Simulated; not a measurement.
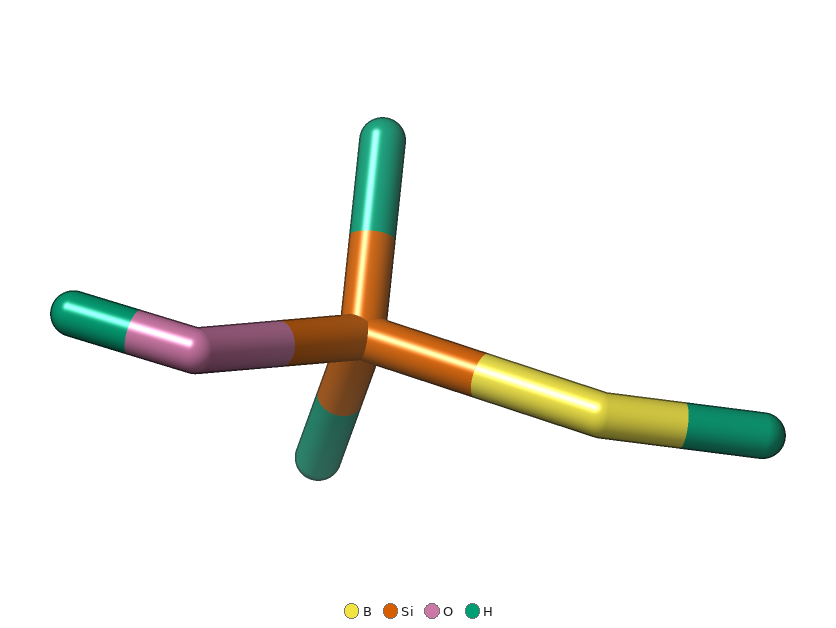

Figure made from data computed with an electronic-structure code.

Stick drawing of a structure. Every bond is drawn as one stick, whatever its order.

The species is neutral and a spin doublet.

Description:

The molecule is BH4OSi. This geometry has Cs symmetry. It is an open-shell species. Coordination: 1 B bent; 1 Si tetrahedral; 1 O bent.

Timing: the run behind this (7 atoms in its input) needed 16 s (wall time) on 2 threads of Arm Neoverse V1. The host was shared, and the program was a development build.
